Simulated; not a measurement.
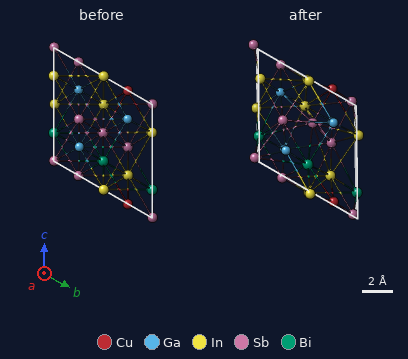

The structure of a crystal of In5Ga3CuBi2Sb5 (a generated structure, set up in P1) (coarse preliminary run) before (left) and after (right) a relaxation, at one scale.

Style: ball-and-stick. Shown: the cell of the calculation (origin shifted), along the a axis.

Case: elements placed on the fcc lattice with unlike neighbours.

Computed with an electronic-structure code, DFT PBE, scalar-relativistic, plane waves, PAW. Set-up: plane-wave cutoff 420 eV; k-point mesh 2 × 2 × 2; occupations gaussian; smearing width 0.1 eV; mesh shifted by (0.5, 0.5, 0.5); no spin polarisation; cell and atoms relaxed; force threshold 0.04 eV/Å; at most 50 steps.

What changed between the two?

Answer. The energy falls by 74.0 meV per atom in 8 accepted moves (10 points after the start). Largest force component: 0.9 eV/Å at the start, 0.019 eV/Å at the end. The pressure goes from −0.93 to 0.01 GPa. The line search rejected the trial step at point 8 of the run. At 1 point the geometry stayed and the basis and grid were re-selected for the new cell (energy shift of 0.1 meV per atom at most each time). The largest move relative to the cell is that of a Sb atom, 0.82 Å roughly along [1 1 2]. By element the largest moves are Sb 0.82 Å, In 0.30 Å, Ga 0.25 Å, Cu 0.25 Å, Bi 0.24 Å. The volume changes by −1.4 %, with a 8.187 → 8.141 Å (−0.6 %), b 8.187 → 8.137 Å (−0.6 %), c 8.187 → 8.169 Å (−0.2 %), α 109.5° → 110.2°, β 109.5° → 110.4°, γ 109.5° → 107.7°. Among the contacts that change: Sb–Sb 3.355 → 4.270 Å, Sb–Sb 3.319 → 4.044 Å, Cu–Sb 3.333 → 2.677 Å, Bi–Sb 3.312 → 3.848 Å. Among the angles between lasting bonds that change: In–Sb–In 119.2° → 148.7°, Sb–Sb–Sb 178.5° → 155.1°, Sb–Sb–Sb 177.9° → 156.9°. The space group stays P1 (No. 1).

Limits of the set-up: the k-point mesh is coarse for a cell with partly filled bands.

Time and hardware: a run of the PBE cell relaxation behind this (16 atoms in its input) took 1.9 min of wall time on 4 threads of AMD EPYC 7R43 (Zen 3), with a peak memory of 1.6 GiB. Launch command: `dft run input.yaml --threads 4 --pin off --max-ram 9216MiB --backend cpu --events-out ev --progress --plain --runs-dir out`. The host was shared with other jobs. The program was a development build.
